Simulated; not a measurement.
**C2H5FSn: nudged elastic band (part 1 of 2)**

C2H5FSn, SMILES C=[C](F)[SnH3], computed with RKS B3LYP/def2-SVP.

The run did not end well. One setting was made poor on purpose. It belongs to a series of runs on one base structure; here: band between the two ends.

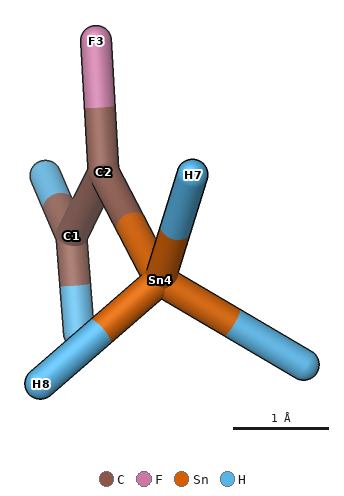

Figure 1. The input geometry (stick view, seen at an oblique angle; atoms are numbered from 1 in the order of the input). Sticks mark near contacts.

### Input file
```yaml
crystal:
  periodic: [false, false, false]
  atoms:
    - { symbol: C, position_ang: [1.447, 0.6696, -0.4722] }
    - { symbol: C, position_ang: [0.0795, 0.563, -0.6314] }
    - { symbol: F, position_ang: [-0.6123, 1.2697, -1.5997] }
    - { symbol: Sn, position_ang: [-0.9195, -0.7553, 0.6186] }
    - { symbol: H, position_ang: [1.9365, 0.1496, 0.2593] }
    - { symbol: H, position_ang: [1.9467, 1.4121, -1.1272] }
    - { symbol: H, position_ang: [-2.6612, -0.7345, 0.1869] }
    - { symbol: H, position_ang: [-0.3231, -2.3693, 0.4161] }
    - { symbol: H, position_ang: [-0.8051, -0.2512, 2.3324] }
basis:
  gaussian: { orbitals: def2-SVP }
hamiltonian:
  xc: b3lyp
neb:
  order_check: false
  images: 9
  f_tol: 0.03
  max_iterations: 60
  initial_path: idpp
  final_atoms:
    - { symbol: C, position_ang: [1.447, 0.6696, -0.4722] }
    - { symbol: C, position_ang: [0.0795, 0.563, -0.6314] }
    - { symbol: F, position_ang: [-0.69872, -0.25829, 0.16577] }
    - { symbol: Sn, position_ang: [-0.79717, 1.73509, -2.09976] }
    - { symbol: H, position_ang: [1.9365, 0.1496, 0.2593] }
    - { symbol: H, position_ang: [1.9467, 1.4121, -1.1272] }
    - { symbol: H, position_ang: [-2.56721, 1.44054, -2.07688] }
    - { symbol: H, position_ang: [-0.51676, 3.41744, -1.79518] }
    - { symbol: H, position_ang: [-0.21875, 1.28499, -3.7329] }
```

Hardware: 2 threads of Intel Xeon (Granite Rapids), 16 GiB of memory available, shared host.

Launched with:
```bash
dft run input.yaml --threads 2 --pin off --max-ram 3072MiB --backend cpu --events-out ev --progress --plain --runs-dir out
```

### Output
```
Engine: dft, x86_64-unknown-linux-gnu
Functional definition: B3LYP
  parameter a0 = 0.2
  parameter ax = 0.72
  parameter ac = 0.81
  exchange = (1 - a0 - ax)*slater_x + ax*b88_x + a0*exact_x
  correlation = (1 - ac)*vwn_rpa_c + ac*lyp_c
1116 factors; integrals over basis functions are off by at most 3.5e-4 eV
mean field evaluation 1: about -10695.5564 eV, gradient 4.1e1 eV
mean field evaluation 2: about -10692.7090 eV, gradient 4.9e1 eV
mean field evaluation 4: about -10699.7374 eV, gradient 3.4e0 eV
mean field evaluation 8: about -10699.7842 eV, gradient 3.4e-1 eV
mean field evaluation 16: about -10699.7844 eV, gradient 2.2e-5 eV
mean field -10699.78440439 eV, -393.2098242871 hartree, gradient 2.2e-5 eV, S^2 0.000000; 0 other end points of the search recorded, 0 dependent functions left out
the calculation of the forces begins
reference -10699.78466492 eV, -393.2098338612 hartree; 24, 24 occupied and 69, 69 virtual orbitals, 1116 factors
1116 factors; integrals over basis functions are off by at most 3.8e-4 eV
mean field evaluation 32: about -10699.7827 eV, gradient 2.1e-5 eV
mean field -10699.78265170 eV, -393.2097598769 hartree, gradient 2.2e-5 eV, S^2 0.000000; 0 other end points of the search recorded, 0 dependent functions left out
[... from here on the field's lines of each further geometry are left out, up to the last ...]
WARN: NEB end point (image 0): max|allowed force component| = 4.018e0 eV/Å (the criterion of neb.relax_end_points is 1.000e-2). That is over neb.f_tol: it is no minimum, so the barrier can be far off. Relax it first
WARN: NEB end point (image 10): max|allowed force component| = 4.162e0 eV/Å (the criterion of neb.relax_end_points is 1.000e-2). That is over neb.f_tol: it is no minimum, so the barrier can be far off. Relax it first
NEB iter   1: max|band force component| = 4.803e0 eV/Å  barrier→ = 3.2707 eV  barrier← = 3.2690 eV  Δτ_max = 0.2000 Å  (300 SCF iters)
NEB iter   2: max|band force component| = 1.675e0 eV/Å  barrier→ = 2.2941 eV  barrier← = 2.2924 eV  Δτ_max = 0.2000 Å  (302 SCF iters)
NEB iter   3: max|band force component| = 1.099e0 eV/Å  barrier→ = 2.5551 eV  barrier← = 2.5533 eV  Δτ_max = 0.1376 Å  (279 SCF iters)
NEB iter   4: max|band force component| = 6.679e-1 eV/Å  barrier→ = 2.3349 eV  barrier← = 2.3332 eV  Δτ_max = 0.1194 Å  (263 SCF iters)
NEB iter   5: max|band force component| = 1.414e0 eV/Å  barrier→ = 2.2709 eV  barrier← = 2.2691 eV  CI = image 5  Δτ_max = 0.1963 Å  (264 SCF iters)
NEB iter   6: max|band force component| = 1.671e0 eV/Å  barrier→ = 1.9828 eV  barrier← = 1.9811 eV  CI = image 5  Δτ_max = 0.1985 Å  (266 SCF iters)
NEB iter   7: max|band force component| = 1.615e0 eV/Å  barrier→ = 2.0229 eV  barrier← = 2.0211 eV  CI = image 6  Δτ_max = 0.2000 Å  (262 SCF iters)
NEB iter   8: max|band force component| = 1.886e0 eV/Å  barrier→ = 1.9200 eV  barrier← = 1.9183 eV  CI = image 5  Δτ_max = 0.1996 Å  (271 SCF iters)
NEB iter   9: max|band force component| = 1.639e0 eV/Å  barrier→ = 2.1249 eV  barrier← = 2.1231 eV  CI = image 6  Δτ_max = 0.2000 Å  (264 SCF iters)
NEB iter  10: max|band force component| = 1.865e0 eV/Å  barrier→ = 1.9793 eV  barrier← = 1.9775 eV  CI = image 6  Δτ_max = 0.1984 Å  (264 SCF iters)
NEB iter  11: max|band force component| = 1.580e0 eV/Å  barrier→ = 2.2322 eV  barrier← = 2.2305 eV  CI = image 5  Δτ_max = 0.1993 Å  (268 SCF iters)
NEB iter  12: max|band force component| = 1.683e0 eV/Å  barrier→ = 1.9317 eV  barrier← = 1.9300 eV  CI = image 6  Δτ_max = 0.1989 Å  (271 SCF iters)
NEB iter  13: max|band force component| = 1.511e0 eV/Å  barrier→ = 2.4586 eV  barrier← = 2.4569 eV  CI = image 5  Δτ_max = 0.1999 Å  (264 SCF iters)
NEB iter  14: max|band force component| = 1.909e0 eV/Å  barrier→ = 1.9683 eV  barrier← = 1.9665 eV  CI = image 5  Δτ_max = 0.2000 Å  (263 SCF iters)
NEB iter  15: max|band force component| = 1.937e0 eV/Å  barrier→ = 2.0966 eV  barrier← = 2.0948 eV  CI = image 6  Δτ_max = 0.1986 Å  (261 SCF iters)
NEB iter  16: max|band force component| = 1.914e0 eV/Å  barrier→ = 1.8864 eV  barrier← = 1.8846 eV  CI = image 5  Δτ_max = 0.1988 Å  (264 SCF iters)
NEB iter  17: max|band force component| = 1.815e0 eV/Å  barrier→ = 2.1121 eV  barrier← = 2.1104 eV  CI = image 6  Δτ_max = 0.2000 Å  (267 SCF iters)
NEB iter  18: max|band force component| = 2.060e0 eV/Å  barrier→ = 1.9212 eV  barrier← = 1.9194 eV  CI = image 5  Δτ_max = 0.1991 Å  (265 SCF iters)
NEB iter  19: max|band force component| = 1.852e0 eV/Å  barrier→ = 2.1075 eV  barrier← = 2.1057 eV  CI = image 6  Δτ_max = 0.1978 Å  (267 SCF iters)
NEB iter  20: max|band force component| = 2.047e0 eV/Å  barrier→ = 1.9470 eV  barrier← = 1.9453 eV  CI = image 5  Δτ_max = 0.1993 Å  (263 SCF iters)
NEB iter  21: max|band force component| = 1.846e0 eV/Å  barrier→ = 2.0740 eV  barrier← = 2.0723 eV  CI = image 6  Δτ_max = 0.1981 Å  (264 SCF iters)
NEB iter  22: max|band force component| = 1.949e0 eV/Å  barrier→ = 2.0336 eV  barrier← = 2.0318 eV  CI = image 5  Δτ_max = 0.1988 Å  (262 SCF iters)
NEB iter  23: max|band force component| = 1.772e0 eV/Å  barrier→ = 2.0656 eV  barrier← = 2.0638 eV  CI = image 6  Δτ_max = 0.2000 Å  (264 SCF iters)
NEB iter  24: max|band force component| = 1.923e0 eV/Å  barrier→ = 2.0281 eV  barrier← = 2.0263 eV  CI = image 5  Δτ_max = 0.1985 Å  (261 SCF iters)
NEB iter  25: max|band force component| = 1.815e0 eV/Å  barrier→ = 2.0460 eV  barrier← = 2.0442 eV  CI = image 6  Δτ_max = 0.2000 Å  (267 SCF iters)
NEB iter  26: max|band force component| = 1.935e0 eV/Å  barrier→ = 1.9854 eV  barrier← = 1.9836 eV  CI = image 5  Δτ_max = 0.1982 Å  (260 SCF iters)
NEB iter  27: max|band force component| = 1.890e0 eV/Å  barrier→ = 1.9959 eV  barrier← = 1.9941 eV  CI = image 6  Δτ_max = 0.1975 Å  (267 SCF iters)
NEB iter  28: max|band force component| = 1.803e0 eV/Å  barrier→ = 1.9333 eV  barrier← = 1.9315 eV  CI = image 5  Δτ_max = 0.1979 Å  (267 SCF iters)
NEB iter  29: max|band force component| = 1.848e0 eV/Å  barrier→ = 1.9884 eV  barrier← = 1.9866 eV  CI = image 6  Δτ_max = 0.1970 Å  (265 SCF iters)
NEB iter  30: max|band force component| = 1.664e0 eV/Å  barrier→ = 1.9438 eV  barrier← = 1.9420 eV  CI = image 5  Δτ_max = 0.1978 Å  (268 SCF iters)
NEB iter  31: max|band force component| = 1.780e0 eV/Å  barrier→ = 2.0412 eV  barrier← = 2.0394 eV  CI = image 6  Δτ_max = 0.2000 Å  (269 SCF iters)
NEB iter  32: max|band force component| = 1.764e0 eV/Å  barrier→ = 1.9256 eV  barrier← = 1.9239 eV  CI = image 5  Δτ_max = 0.1975 Å  (263 SCF iters)
NEB iter  33: max|band force component| = 1.833e0 eV/Å  barrier→ = 2.0422 eV  barrier← = 2.0405 eV  CI = image 6  Δτ_max = 0.1981 Å  (269 SCF iters)
NEB iter  34: max|band force component| = 2.016e0 eV/Å  barrier→ = 1.9724 eV  barrier← = 1.9706 eV  CI = image 6  Δτ_max = 0.1886 Å  (269 SCF iters)
NEB iter  35: max|band force component| = 2.780e0 eV/Å  barrier→ = 2.8008 eV  barrier← = 2.7990 eV  CI = image 6  Δτ_max = 0.0958 Å  (264 SCF iters)
NEB iter  36: max|band force component| = 2.458e0 eV/Å  barrier→ = 2.9427 eV  barrier← = 2.9409 eV  CI = image 6  Δτ_max = 0.1312 Å  (259 SCF iters)
NEB iter  37: max|band force component| = 1.634e0 eV/Å  barrier→ = 2.8475 eV  barrier← = 2.8457 eV  CI = image 6  Δτ_max = 0.0670 Å  (292 SCF iters)
NEB iter  38: max|band force component| = 1.683e0 eV/Å  barrier→ = 2.8242 eV  barrier← = 2.8224 eV  CI = image 6  Δτ_max = 0.1343 Å  (260 SCF iters)
NEB iter  39: max|band force component| = 2.132e0 eV/Å  barrier→ = 3.1845 eV  barrier← = 3.1828 eV  CI = image 6  Δτ_max = 0.0670 Å  (269 SCF iters)
NEB iter  40: max|band force component| = 2.357e0 eV/Å  barrier→ = 2.7525 eV  barrier← = 2.7508 eV  CI = image 6  Δτ_max = 0.0335 Å  (285 SCF iters)
NEB iter  41: max|band force component| = 2.254e0 eV/Å  barrier→ = 2.8173 eV  barrier← = 2.8156 eV  CI = image 6  Δτ_max = 0.0664 Å  (253 SCF iters)
NEB iter  42: max|band force component| = 2.482e0 eV/Å  barrier→ = 2.8006 eV  barrier← = 2.7989 eV  CI = image 6  Δτ_max = 0.1298 Å  (256 SCF iters)
NEB iter  43: max|band force component| = 2.905e0 eV/Å  barrier→ = 3.1054 eV  barrier← = 3.1037 eV  CI = image 6  Δτ_max = 0.0649 Å  (256 SCF iters)
NEB iter  44: max|band force component| = 2.643e0 eV/Å  barrier→ = 3.1690 eV  barrier← = 3.1672 eV  CI = image 6  Δτ_max = 0.1301 Å  (249 SCF iters)
NEB iter  45: max|band force component| = 2.099e0 eV/Å  barrier→ = 3.3742 eV  barrier← = 3.3725 eV  CI = image 6  Δτ_max = 0.1987 Å  (278 SCF iters)
NEB iter  46: max|band force component| = 2.059e0 eV/Å  barrier→ = 2.4660 eV  barrier← = 2.4643 eV  CI = image 6  Δτ_max = 0.0981 Å  (272 SCF iters)
NEB iter  47: max|band force component| = 2.202e0 eV/Å  barrier→ = 2.7027 eV  barrier← = 2.7010 eV  CI = image 6  Δτ_max = 0.0488 Å  (255 SCF iters)
NEB iter  48: max|band force component| = 2.160e0 eV/Å  barrier→ = 2.9016 eV  barrier← = 2.8999 eV  CI = image 6  Δτ_max = 0.0972 Å  (248 SCF iters)
NEB iter  49: max|band force component| = 2.168e0 eV/Å  barrier→ = 3.1601 eV  barrier← = 3.1584 eV  CI = image 6  Δτ_max = 0.1945 Å  (254 SCF iters)
NEB iter  50: max|band force component| = 1.923e0 eV/Å  barrier→ = 2.4741 eV  barrier← = 2.4724 eV  CI = image 6  Δτ_max = 0.0952 Å  (271 SCF iters)
NEB iter  51: max|band force component| = 1.924e0 eV/Å  barrier→ = 2.7101 eV  barrier← = 2.7083 eV  CI = image 6  Δτ_max = 0.0480 Å  (259 SCF iters)
NEB iter  52: max|band force component| = 1.903e0 eV/Å  barrier→ = 2.8875 eV  barrier← = 2.8857 eV  CI = image 6  Δτ_max = 0.0954 Å  (238 SCF iters)
NEB iter  53: max|band force component| = 2.068e0 eV/Å  barrier→ = 2.9506 eV  barrier← = 2.9488 eV  CI = image 6  Δτ_max = 0.1944 Å  (266 SCF iters)
NEB iter  54: max|band force component| = 1.763e0 eV/Å  barrier→ = 2.9423 eV  barrier← = 2.9405 eV  CI = image 6  Δτ_max = 0.0973 Å  (276 SCF iters)
NEB iter  55: max|band force component| = 1.804e0 eV/Å  barrier→ = 2.9162 eV  barrier← = 2.9145 eV  CI = image 6  Δτ_max = 0.0960 Å  (264 SCF iters)
NEB iter  56: max|band force component| = 1.834e0 eV/Å  barrier→ = 3.0057 eV  barrier← = 3.0040 eV  CI = image 6  Δτ_max = 0.1892 Å  (247 SCF iters)
NEB iter  57: max|band force component| = 1.932e0 eV/Å  barrier→ = 2.6539 eV  barrier← = 2.6522 eV  CI = image 6  Δτ_max = 0.0969 Å  (283 SCF iters)
NEB iter  58: max|band force component| = 2.011e0 eV/Å  barrier→ = 2.7367 eV  barrier← = 2.7350 eV  CI = image 6  Δτ_max = 0.1884 Å  (260 SCF iters)
NEB iter  59: max|band force component| = 2.012e0 eV/Å  barrier→ = 2.9018 eV  barrier← = 2.9001 eV  CI = image 6  Δτ_max = 0.1908 Å  (263 SCF iters)
the calculation of the forces begins
reference -10700.00837075 eV, -393.2180548987 hartree; 24, 24 occupied and 69, 69 virtual orbitals, 1116 factors
these checks for a lower state are left out or cut short: starts, cluster_reference, orbital_swaps, neighbouring_geometries, increment
1116 factors; integrals over basis functions are off by at most 4.7e-4 eV
mean field -10700.23409775 eV, -393.2263502131 hartree, gradient 1.5e-5 eV, S^2 0.000000; 0 other end points of the search recorded, 0 dependent functions left out
the calculation of the forces begins
reference -10700.23435523 eV, -393.2263596753 hartree; 24, 24 occupied and 69, 69 virtual orbitals, 1116 factors
NEB iter  60: max|band force component| = 1.840e0 eV/Å  barrier→ = 3.2191 eV  barrier← = 3.2174 eV  CI = image 6  Δτ_max = 0.1937 Å  (265 SCF iters)
```

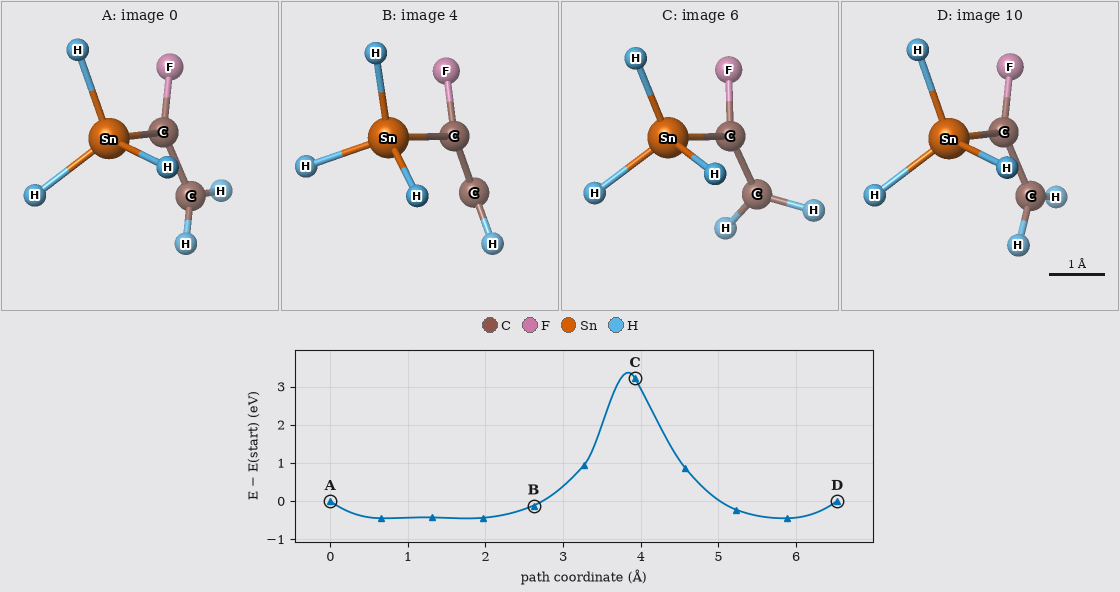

Figure 2. Images of the last band (counted from 0; ball-and-stick, seen at a tilt) above the energy along the path; the line is a cubic interpolation that uses the forces. The highest image is number 6, 3.219 eV above the start and 3.217 eV above the end (the climbing image); the end lies 0.002 eV above the start. The path is 6.53 Å long. The band had not converged after 60 iterations. The end points carry forces over 0.1 eV/Å, so they aren't fully relaxed minima and the barriers are approximate.

The B3LYP/def2-SVP path search behind this (9 atoms in its input) lasted 14 min of wall time on 2 threads of Intel Xeon 6975P-C (Granite Rapids). The machine was shared with other jobs. The program was a development build.
